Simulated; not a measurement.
**TbZr3H: from a guess to a relaxed structure**

Aim: relax a trial structure of TbZr3H and see where it ends.

Program: an electronic-structure code. Level of theory: DFT PBE, scalar-relativistic, plane waves, PAW; 4f electrons in the core of a trivalent norm-conserving potential. These are calculated values, not measurements.

## (1) The system as given

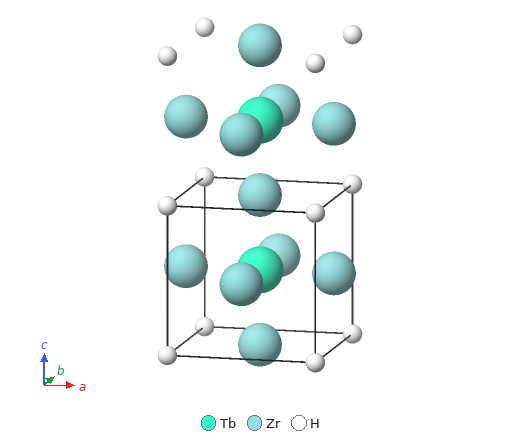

The starting structure, seen slightly off an axis (terbium teal, zirconium light teal, hydrogen white). 1×1×2 cells are drawn. Atoms on the faces are drawn again on the opposite ones.

As a file:

```
Tb Zr H
1.0
     4.71223    0.00000    0.00000
     0.00000    4.71223    0.00000
     0.00000    0.00000    4.71223
Tb Zr H
1 3 1
Direct
  0.50000 0.50000 0.50000
  0.00000 0.50000 0.50000
  0.50000 0.00000 0.50000
  0.50000 0.50000 0.00000
  0.00000 0.00000 0.00000
```

Recipe of the guess: random cell by space group and Wyckoff sites (Pm-3m, No. 221). The dimensions are guesses.

## (2) A first look at the guess

File input.yaml:

```yaml
crystal:
  lattice:
    - [4.71222883, 0.0, 0.0]
    - [0.0, 4.71222883, 0.0]
    - [0.0, 0.0, 4.71222883]
  atoms:
    - { symbol: Tb, position: [0.5, 0.5, 0.5] }
    - { symbol: Zr, position: [0.0, 0.5, 0.5] }
    - { symbol: Zr, position: [0.5, 0.0, 0.5] }
    - { symbol: Zr, position: [0.5, 0.5, 0.0] }
    - { symbol: H, position: [0.0, 0.0, 0.0] }
basis:
  ecutwfc: 690
kpoints:
  mp_grid: { grid: [4, 4, 4] }
hamiltonian:
  xc: pbe
  pseudopotentials:
    kind: paw
    paw: { Tb: "pseudopotentials/pbe/nc/lanthanide_3plus/Tb.nc.paw" }
scf:
  occupations: { method: gaussian, width: 0.1 }
  lower_state_search: "off"
output:
  forces: true
  stress: true
  eigenvalues: true
```

Started as:

```console
dft run input.yaml --threads 1 --pin off --max-ram 2560MiB --backend cpu --events-out ev --progress --plain --runs-dir out
```

The program printed (excerpt; [...] marks lines left out):

```text
[...]
SCF converged after 9 iterations
Free energy (F): -13715.469692 eV
[...]
E sigma→0 (E₀):  -13715.441035 eV
Entropy (-TS):   -0.057314 eV (-11.463 meV/atom)
Fermi energy:    11.935373 eV
[...]
--- Forces (eV/Å), atoms counted from 1 ---
  atom   1  Tb     0.00000000     0.00000000     0.00000000
  atom   2  Zr     0.00000000    -0.00000000     0.00000000
  atom   3  Zr     0.00000000    -0.00000000     0.00000000
  atom   4  Zr     0.00000000    -0.00000000     0.00000000
  atom   5  H     -0.00000000     0.00000000     0.00000000
[...]
--- Stress (GPa, compression-positive) ---
       23.136292       0.000000       0.000000
        0.000000      23.136292       0.000000
        0.000000       0.000000      23.136292
  P = ⅓ Tr σ = 23.1363 GPa (231.363 kbar)
--- Band table (eV; the first three rows and the last of 10) ---
[...]
```

Wall time 4.7 s (1 thread of Arm Neoverse V1, shared host); peak memory 0.4 GiB.

The probe gives pressure 23.1 GPa, largest force 0.00 eV/Å, gap on this mesh none (metal). A cheap, loose relaxation comes first.

[end of part 1 of 3]
